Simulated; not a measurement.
# Simulated STM of Ni(221), part 2 of 3

Wanted: filled- and empty-state images of Ni(221).

Plane-wave DFT, PBE-D3(BJ), built-in PAW (the session's first sound run).

So far, work function, upper face (eV): step 2 (relaxation) 4.75.

### Step 3. Band densities for the images

This step: plane-wave DFT, PBE-D3(BJ), built-in PAW; Tersoff-Hamann images.

In the Tersoff-Hamann model the current follows the density of the states between the Fermi level and the bias, at the tip's place. That density is a faint tail, so the mesh is dense, empty bands are added and converged tightly, and narrow windows give the spectrum.

input.yaml reads:

```yaml
crystal:
  lattice:
    - [2.48901587, 0.0, 0.0]
    - [0.0, 7.46704761, 0.0]
    - [0.0, 0.0, 25.8]
  atoms:
    - { symbol: Ni, position: [0.5, 0.83333333, 0.3294573643], spin: 0.7 }
    - { symbol: Ni, position: [0.0, 0.11111111, 0.3521963824], spin: 0.7 }
    - { symbol: Ni, position: [0.5, 0.38888889, 0.3749354005], spin: 0.7 }
    - { symbol: Ni, position: [0.0, 0.66666667, 0.3976744186], spin: 0.7 }
    - { symbol: Ni, position: [0.5, 0.94444444, 0.4204134367], spin: 0.7 }
    - { symbol: Ni, position: [0.0, 0.2245958531, 0.4420264318], spin: 0.7 }
    - { symbol: Ni, position: [0.5, 0.5016146319, 0.464592751], spin: 0.7 }
    - { symbol: Ni, position: [0.0, 0.7783679896, 0.4875887975], spin: 0.7 }
    - { symbol: Ni, position: [0.5, 0.057100579, 0.5090039881], spin: 0.7 }
    - { symbol: Ni, position: [0.0, 0.3326425659, 0.5319411398], spin: 0.7 }
    - { symbol: Ni, position: [0.5, 0.6091860512, 0.5541147233], spin: 0.7 }
    - { symbol: Ni, position: [0.0, 0.8904015521, 0.5758824742], spin: 0.7 }
    - { symbol: Ni, position: [0.5, 0.1716575906, 0.6001875459], spin: 0.7 }
    - { symbol: Ni, position: [0.0, 0.4454100078, 0.6219393864], spin: 0.7 }
    - { symbol: Ni, position: [0.5, 0.7214991118, 0.6429219664], spin: 0.7 }
    - { symbol: Ni, position: [0.0, -0.0047504674, 0.6624302086], spin: 0.7 }
magnetization:
  spin_polarized: true
kpoints:
  mp_grid: { grid: [24, 8, 1] }
hamiltonian:
  xc: pbe
  dispersion: d3bj
scf:
  occupations: { method: fermi_dirac, width: 0.05 }
  convergence: { dr2_threshold: 1.0e-09 }
  n_extra_bands: 31
efield:
  axis: 3
  dipole_correction: true
  ramp_position: 0.97
  ramp_width: 0.06
output:
  band_densities:
    - { e_range: [-0.05, 0] }
    - { e_range: [-0.4, 0] }
    - { e_range: [-1.2, 0] }
    - { e_range: [0, 0.05] }
    - { e_range: [0, 0.4] }
    - { e_range: [0, 1.2] }
    - { e_range: [-2.0, -1.8] }
    - { e_range: [-1.8, -1.6] }
    - { e_range: [-1.6, -1.4] }
    - { e_range: [-1.4, -1.2] }
    - { e_range: [-1.2, -1.0] }
    - { e_range: [-1.0, -0.8] }
    - { e_range: [-0.8, -0.6] }
    - { e_range: [-0.6, -0.4] }
    - { e_range: [-0.4, -0.2] }
    - { e_range: [-0.2, 0.0] }
    - { e_range: [0.0, 0.2] }
    - { e_range: [0.2, 0.4] }
    - { e_range: [0.4, 0.6] }
    - { e_range: [0.6, 0.8] }
    - { e_range: [0.8, 1.0] }
    - { e_range: [1.0, 1.2] }
    - { e_range: [1.2, 1.4] }
    - { e_range: [1.4, 1.6] }
    - { e_range: [1.6, 1.8] }
    - { e_range: [1.8, 2.0] }
  band_residual_tolerance: 0.0001
  dos: { projected: true, e_range: [-5, 4] }
  write_potential: true
  write_density: true
  volumetric_format: npy
```

On the command line:

```console
$ dft run input.yaml --threads 4 --pin off --max-ram 12288MiB --backend cpu --events-out ev --progress --plain --runs-dir out
```

Numbers of over 12 decimals in the logs are rounded to 6 here.

What it wrote:

```text
Warning: the band count 175 (scf.n_extra_bands) hosts the net moment |M| = 11.2000 μB (N_el = 288) but caps the reachable moment at 2·n_bands − N_el = 62.0000 μB, below the 180 bands that the automatic rule leaves for it — a moment growing past the seed, or the majority channel's smearing tail, pins there with fewer empty majority states than that count leaves; raise or omit scf.n_extra_bands unless the cap is intended
[...]
Crystal: 16 atoms, lattice volume = 479.508 Å³
Basis set: ecut = 420 eV, 9355 PW (Γ)
Bands: 175, of which v1, the nominal top of the filled ones, is band 144 counted from 1 (143 counted from 0)
Symmetry: 2 space group operations
k-points: 65 of 192 (time reversal used)
[...]
Starting moments: Σ|m| = 11.2 μB on 16 of 16 sites
[...]
SCF iter   1: F=—  HF=-93421.522280 eV  |F-HF|=—  |Δ(HF+E_count)|=         —  Δρ=4.12e-2 (↑2.17e-2 ↓4.12e-2)  dr2=1.47e1  dr2_m=3.44e0  M=13.720 μB ∫|m|=14.449 μB  β_m=1.00  ethr=3.10e-3  p=-0.000 e·Å  D=-8.91e-9 V/Å  ΔV_dip=0.00 eV  dr2_dipole=1.18e-2  V_vac-E_F(+/−)=7.14/7.14 eV  ⟨swp⟩=8.5  Hψ=105660  notcnv=0  defer=1195
[...]
SCF iter  21: F=-93436.228842 eV  HF=-93436.228842 eV  |F-HF|=1.25e-9  |Δ(HF+E_count)|=  2.33e-10  Δρ=1.69e-7 (↑4.17e-8 ↓1.69e-7)  dr2=5.94e-10  dr2_m=2.14e-11  M=10.822 μB ∫|m|=12.399 μB  ethr=1.00e-12  p=-0.002 e·Å  D=-7.97e-4 V/Å  ΔV_dip=0.02 eV  dr2_dipole=2.04e-10  V_vac-E_F(+/−)=4.74/4.72 eV  ⟨swp⟩=15.1  Hψ=95516  notcnv=0
SCF 1 converged in 21 iterations: F = -93436.228842 eV  dr2 = 5.94e-10
[...]
solved again in the potential of the output density, not every published eigenvalue holds within its bar: in spin ↑, 1780 eigenvalues moved, the lowest at band 8; the one that moved furthest (k=63, band 14), published at -99.695 eV, moved by -0.00019 eV, against a bar of 0.00012 eV; in spin ↓, 1901 eigenvalues moved, the lowest at band 7; the one that moved furthest (k=63, band 14), published at -98.756 eV, moved by  [...]
[...]
NSCF: frozen V_eff on 8 k-points
efield: sawtooth ramp at fractional position 0.9700 (kept from the solve that this one continues, or follows in the run), width 0.0600; the density the first Hamiltonian is built on has a dipole p = -0.002 e·Å; the dipole correction subtracts the counter field D = -7.97e-4 V/Å, which shifts the + side's vacuum level by +0.02 eV against the − side's; the planar-averaged density in the ramp window peaks in size at 5.6e-6 e/Å³
SCF converged after 21 iterations
Magnetization: 10.8224 μB (149.4112 up, 138.5888 down)
Absolute magnetization: 12.4114 μB (∫|ρ↑−ρ↓|, with the PAW one-centre terms)
[...]
Per-site moments (μB) at R_I (Å): [(0.778080, 1.026719), (0.746891, 1.017916), (0.741145, 1.014614), (0.663283, 1.014491), (0.728419, 1.004653), (0.707645, 1.013137), (0.687289, 1.008709), (0.686000, 1.001025), (0.695085, 1.004653), (0.684936, 1.013137), (0.709565, 1.006453), (0.725315, 0.976059), (0.662148, 0.998789), (0.740943, 1.013960), (0.740966, 1.006453), (0.768510, 0.976059)]
Free energy (F): -93436.228842 eV
[...]
Internal energy: -93436.000494 eV  (E = F + TS)
E sigma→0 (E₀):  -93436.114668 eV
Entropy (-TS):   -0.228348 eV (-14.272 meV/atom)
Fermi energy:    3.634958 eV
Dipole field:    D = -0.000785 V/Å  (p = -0.002080 e·Å, saw-weighted, corrected)
Work function:   Φ+ = 4.7380 eV   Φ− = 4.7177 eV
[...]
--- Band table (eV; the first three rows and the last of 130) ---
  k-point 0 ↑: bands = [... 140 lower, 2.7948, 2.8673, 2.8699, 2.8989, 2.9390, 2.9638, 2.9916, 3.0049, ... 27 higher]
  k-point 1 ↑: bands = [... 140 lower, 2.8313, 2.8545, 2.8754, 2.8880, 2.9342, 2.9361, 2.9665, 3.0129, ... 27 higher]
  k-point 2 ↑: bands = [... 140 lower, 2.8334, 2.8568, 2.8833, 2.8970, 2.9168, 2.9532, 2.9780, 3.0039, ... 27 higher]
  k-point 64 ↓: bands = [... 140 lower, 3.9706, 4.0084, 4.0136, 4.0306, 4.9936, 5.0129, 5.0328, 5.0416, ... 27 higher]
--- Band densities, each state counted as filled ---
  window                                       electrons  max residual (eV)  cut levels
  e_range: [-0.05, 0]                0.145833 + 1.302083             2.8e-6           0
  e_range: [-0.4, 0]                 1.057292 + 9.145833             2.8e-6           0
  e_range: [-1.2, 0]               22.104167 + 25.479167             2.8e-6           0
  e_range: [0, 0.05]                 0.192708 + 1.041667             2.9e-6           0
  e_range: [0, 0.4]                 1.083333 + 10.000000             9.1e-6           0
  e_range: [0, 1.2]                 3.171875 + 12.760417             4.6e-5           0
  e_range: [-2, -1.8]                3.802083 + 3.973958             2.2e-6           0
  e_range: [-1.8, -1.6]              3.937500 + 5.010417             2.2e-6           0
  e_range: [-1.6, -1.4]              4.229167 + 5.067708             2.2e-6           0
  e_range: [-1.4, -1.2]              4.598958 + 3.734375             2.1e-6           0
  e_range: [-1.2, -1]                5.302083 + 4.177083             2.2e-6           0
  e_range: [-1, -0.8]                5.484375 + 3.802083             2.1e-6           0
  e_range: [-0.8, -0.6]              7.859375 + 4.260417             2.0e-6           0
  e_range: [-0.6, -0.4]              2.401042 + 4.093750             1.8e-6           0
  e_range: [-0.4, -0.2]              0.546875 + 4.526042             2.1e-6           0
  e_range: [-0.2, 0]                 0.510417 + 4.619792             2.8e-6           0
  e_range: [0, 0.2]                  0.541667 + 6.005208             9.1e-6           0
  e_range: [0.2, 0.4]                0.541667 + 3.994792             9.0e-6           0
  e_range: [0.4, 0.6]                0.494792 + 0.786458             4.6e-5           0
  e_range: [0.6, 0.8]                0.604167 + 0.635417             3.6e-5           0
  e_range: [0.8, 1]                  0.588542 + 0.630208             3.3e-5           0
  e_range: [1, 1.2]                  0.401042 + 0.708333             4.0e-5           0
  e_range: [1.2, 1.4]                0.442708 + 0.598958             3.2e-5           0
  e_range: [1.4, 1.6]                0.531250 + 0.510417             3.2e-5           0
  e_range: [1.6, 1.8]                0.484375 + 0.604167             2.7e-5           0
  e_range: [1.8, 2]                  0.468750 + 0.489583             3.4e-5           0
```

It took 19 min on 4 threads of AMD EPYC 7R13 (Zen 3), shared host; peak memory 10 GiB; 76 min of CPU time.

Numbers from this step:

```
energy at zero smearing        : -93436.1147 eV
total moment                   : 10.82 μB
work function, upper face      : 4.738 eV
work function, lower face      : 4.718 eV
dipole along the normal        : -0.002080 e·Å
decay constant at -0.05 V      : 1.180 Å⁻¹
decay constant at -0.4 V       : 1.192 Å⁻¹
decay constant at -1.2 V       : 1.235 Å⁻¹
decay constant at +0.05 V      : 1.179 Å⁻¹
decay constant at +0.4 V       : 1.147 Å⁻¹
decay constant at +1.2 V       : 1.067 Å⁻¹
step between the vacuum levels : 0.02027 eV
```

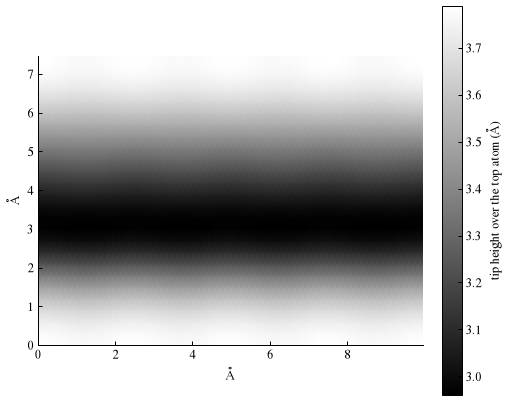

Tip height over the top atom over a1 and a2. Constant current at the density 2.354e-05 e/Å^3, sample bias +0.4 V. The cell is repeated, with its origin at the lower left corner.

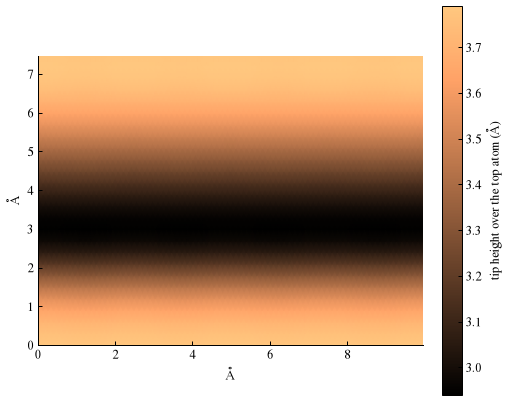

Tip height over the top atom over a1 and a2. Constant current at the density 1.147e-04 e/Å^3, sample bias +1.2 V, tip polarisation 0.4 along the up spin. The cell is repeated, with its origin at the lower left corner.

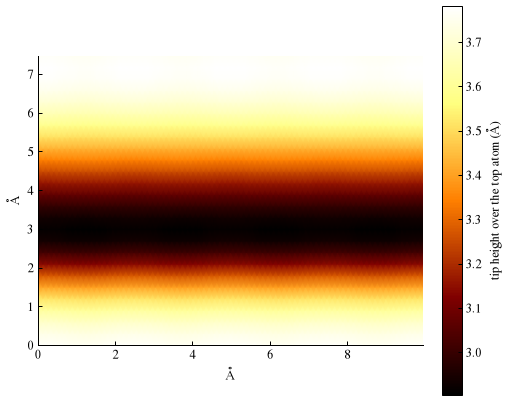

Tip height over the top atom over a1 and a2. Constant current at the density 1.620e-05 e/Å^3, sample bias -0.4 V, tip polarisation 0.4 along the up spin. The cell is repeated, with its origin at the lower left corner.

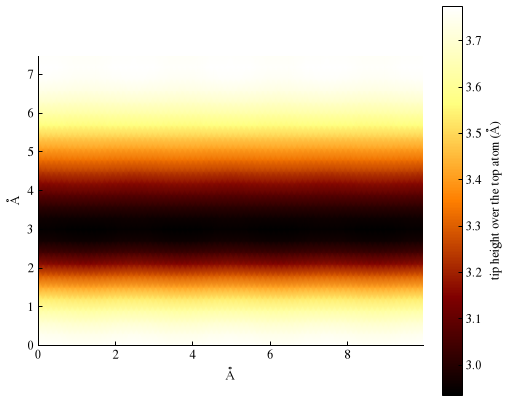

Tip height over the top atom over a1 and a2. Constant current at the density 4.993e-05 e/Å^3, sample bias -1.2 V, tip polarisation 0.4 along the up spin. The cell is repeated, with its origin at the lower left corner.

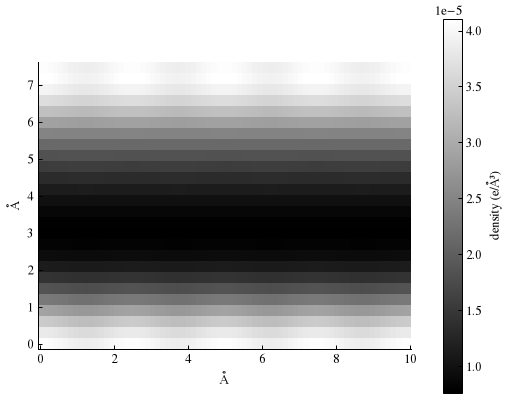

Density over a1 and a2. Constant height 3.5 Å over the top atom, sample bias +0.4 V, tip polarisation 0.4 along the up spin. The cell is repeated, with its origin at the lower left corner.

The local density of states 4 A over the top atom by energy, zero at the Fermi level; values in e/(Å³ eV):

```csv
energy (eV),mean over the cell,over Ni (atom 16)
-1.90,2.4e-6,3.6e-6
-1.70,4.3e-6,6.5e-6
-1.50,5.1e-6,8.1e-6
-1.30,6.4e-6,1.0e-5
-1.10,1.1e-5,1.8e-5
-0.90,1.1e-5,1.9e-5
-0.70,1.3e-5,2.2e-5
-0.50,1.4e-5,2.7e-5
-0.30,1.3e-5,2.6e-5
-0.10,1.6e-5,2.8e-5
-0.03,1.4e-5,2.8e-5
0.03,1.3e-5,2.1e-5
0.10,1.8e-5,3.3e-5
0.30,2.0e-5,3.8e-5
0.50,2.6e-5,4.6e-5
0.70,3.5e-5,6.1e-5
0.90,5.7e-5,1.0e-4
1.10,4.2e-5,7.6e-5
1.30,6.3e-5,1.2e-4
1.50,6.4e-5,1.2e-4
1.70,7.9e-5,1.4e-4
1.90,4.4e-5,7.1e-5
```

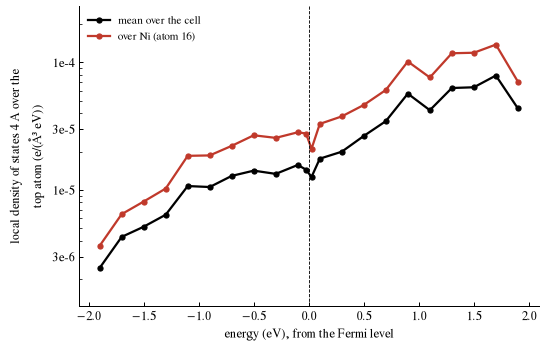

Local density of states 4 A over the top atom, plotted against energy.

Spin polarisation of the vacuum states at 4 A against energy, zero at the Fermi level:

```csv
energy (eV),mean over the cell,over Ni (atom 16)
-1.90,0.195,0.279
-1.70,0.433,0.435
-1.50,0.403,0.447
-1.30,0.260,0.306
-1.10,0.00325,0.222
-0.90,0.0113,0.166
-0.70,-0.0783,0.101
-0.50,0.0244,0.111
-0.30,-0.288,-0.284
-0.10,-0.463,-0.473
-0.03,-0.463,-0.452
0.03,0.0689,-0.101
0.10,-0.317,-0.416
0.30,-0.121,-0.272
0.50,0.239,0.179
0.70,0.381,0.424
0.90,-0.0372,0.0172
1.10,-0.182,-0.164
1.30,-0.157,-0.168
1.50,-0.0569,-0.123
1.70,-0.120,-0.136
1.90,0.0256,-0.0300
```

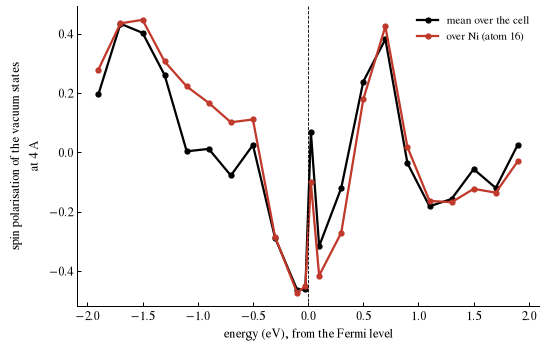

Spin polarisation of the vacuum states at 4 A, plotted against energy.

States from -1.2 to 0 eV. Table of planar mean of the window's density by height over the top atom:

```csv
height over the top atom (Å),planar mean of the window's density (e/Å³)
1.50,0.00646
1.75,0.00360
2.00,0.00198
2.25,0.00109
2.50,6.0e-4
2.75,3.3e-4
3.00,1.8e-4
3.25,9.8e-5
3.50,5.3e-5
3.75,2.9e-5
4.00,1.5e-5
4.25,8.3e-6
4.50,4.5e-6
4.75,2.4e-6
5.00,1.3e-6
5.25,6.9e-7
5.50,3.7e-7
5.75,2.0e-7
6.00,1.1e-7
6.25,5.8e-8
6.50,3.1e-8
6.75,1.7e-8
7.00,9.2e-9
```

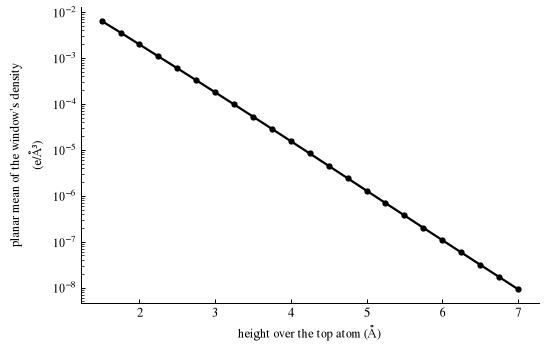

Planar mean of the window's density, plotted against height over the top atom.

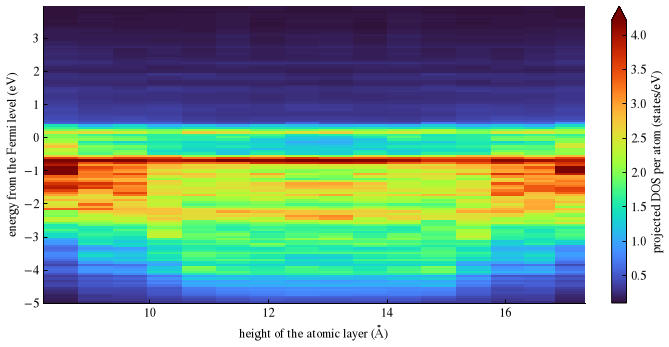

Projected DOS per atom over height of the atomic layer and energy from the Fermi level. Layers: Ni Ni Ni Ni Ni Ni Ni Ni Ni Ni Ni Ni Ni Ni Ni Ni from below.

Site moment by atom:

```csv
atom,site moment (μB)
Ni1,0.778
Ni2,0.747
Ni3,0.741
Ni4,0.663
Ni5,0.728
Ni6,0.708
Ni7,0.687
Ni8,0.686
Ni9,0.695
Ni10,0.685
Ni11,0.710
Ni12,0.725
Ni13,0.662
Ni14,0.741
Ni15,0.741
Ni16,0.769
```

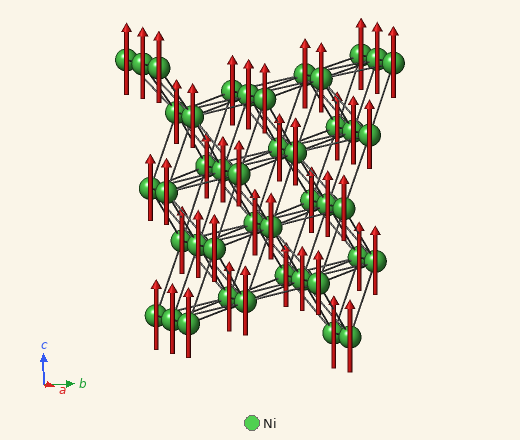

Site moment as arrows, the longest 0.778 μB. Up and down stand for the sign. Arrows give size and sign along the axis of quantisation, drawn up and down the page. 2×1×1 cells are drawn. Some periodic images of atoms are drawn too.

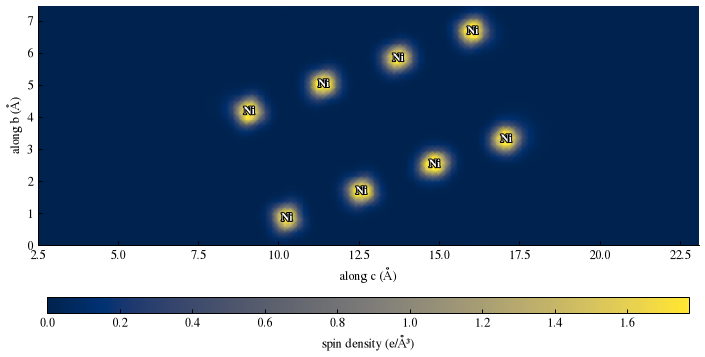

Spin density in the cb plane at fractional x = 0.000, with atoms of Ni within 0.2 Å of it. The map starts off the cell's origin, so that atoms lie inside it. The far vacuum is left out of the map.

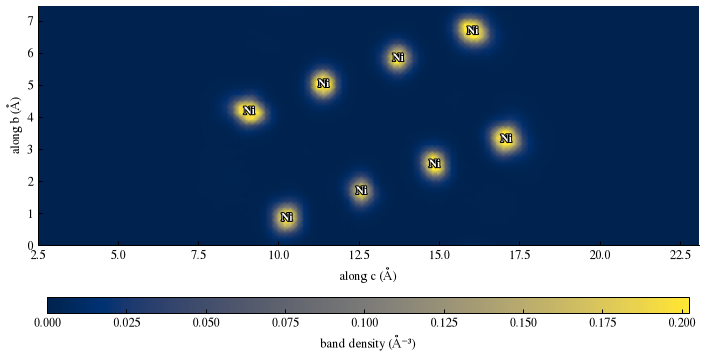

Band density in the cb plane at fractional x = 0.000, with atoms of Ni within 0.2 Å of it. The map starts off the cell's origin, so that atoms lie inside it. The far vacuum is left out of the map.

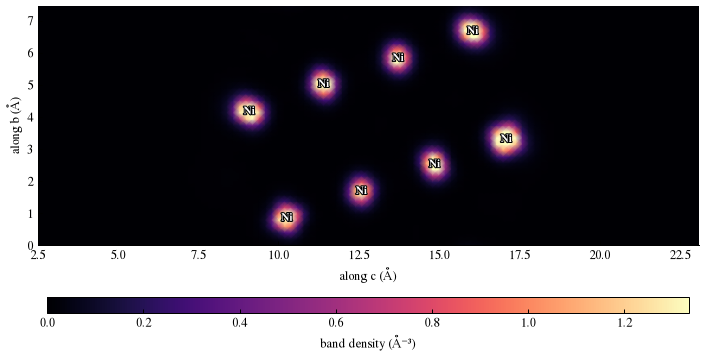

Band density in the cb plane at fractional x = 0.000, with atoms of Ni within 0.2 Å of it. The map starts off the cell's origin, so that atoms lie inside it. The far vacuum is left out of the map.

By hand: a state at energy E under a flat barrier decays with κ = 0.512 √(barrier in eV) Å⁻¹. For the window at +0.05 V the mean barrier is 4.74 − (+0.03) = 4.71 eV, so κ = 1.11 Å⁻¹ for states at the zone centre; the fit gives 1.18 Å⁻¹. It is larger, as for states with momentum along the surface, which decay faster.

Over the biases and setpoints the corrugation runs from 0.68 to 1.0 Å.

[end of part 2 of 3]

[Logs are printed without paths, hosts, clocks, repeated set-up lines and the standing remarks that a program may print on its own settings, such as how far it seeks lower states.]

[Hosts, paths, dates, database ids (printed as entryN), source tags and the programs' standing remarks are cut or masked in the printed files.]
